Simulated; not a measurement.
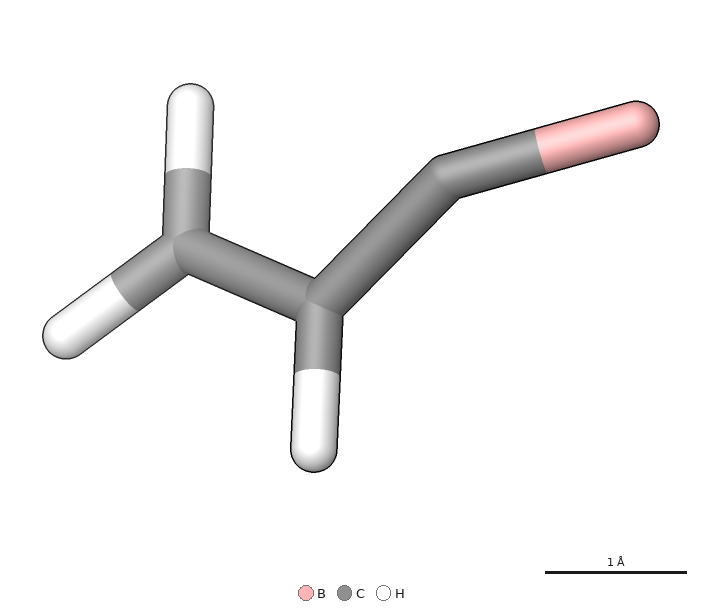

The picture comes from a calculation with the program.

Rendered structure (stick style).

> Count the atoms of each element.

C3H3B, 7 atoms: 3 carbon, 3 hydrogen and 1 boron.

> How many bonds of each kind are drawn?

3 C–H, 2 C–C, 1 C–B. Sticks follow a distance rule.

> Give the symmetry (Schoenflies symbol).

C1.

> How many atoms are distinct by symmetry?

7: 1 B, 1 C, 1 C, 1 C, 1 H, 1 H, 1 H.

Timing: the PBE0-D4/def2-TZVP run behind this (7 atoms in its input) took 27 s of wall time on 2 threads of Arm Neoverse V1. The host was shared, so the time is rough. The program was a development build.
